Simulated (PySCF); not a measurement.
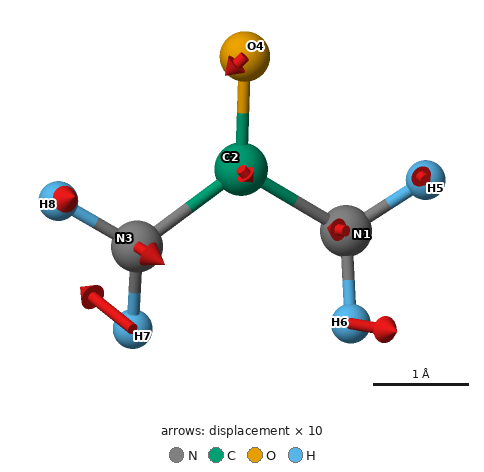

A relaxation of CH$_{4}$N$_{2}$O. The starting structure is drawn; red arrows show the displacements, 10 times their true length. The two geometries are superimposed by the best rigid fit.

A ball-and-stick model, seen at a tilt.

The start comes from GFN2-xTB. Its atoms were then displaced at random by about 0.01 Å.

Level of theory: PBE0-D3(BJ)/def2-TZVP geometry optimisation, gas phase in PySCF. 

Q: Atoms of which element are displaced furthest, and by how much?

A: Hydrogen: up to 0.10 Å, against 0.04 Å for nitrogen.

Q: What happened in the run?

A: Over 10 geometry steps the energy falls by 8.15 kJ/mol. H7 moves most after the best rigid fit: 0.10 Å. Largest moves by element: H 0.10 Å, N 0.04 Å, O 0.03 Å, C 0.02 Å. Near-neighbour distances that change, for instance: N1–C2 1.406 → 1.376 Å, N1–H6 0.977 → 1.006 Å, N1–H5 0.996 → 1.006 Å, C2–O4 1.217 → 1.211 Å. Among the angles between lasting bonds that change: H5–N1–H6 119.6° → 115.3°, H7–N3–H8 119.4° → 115.2°.

The PBE0-D3(BJ)/def2-TZVP geometry optimisation behind this (8 atoms in its input) took 68 s (wall time) on one thread of Arm Neoverse V1, with a peak memory of 0.6 GiB. The host was shared with other jobs.
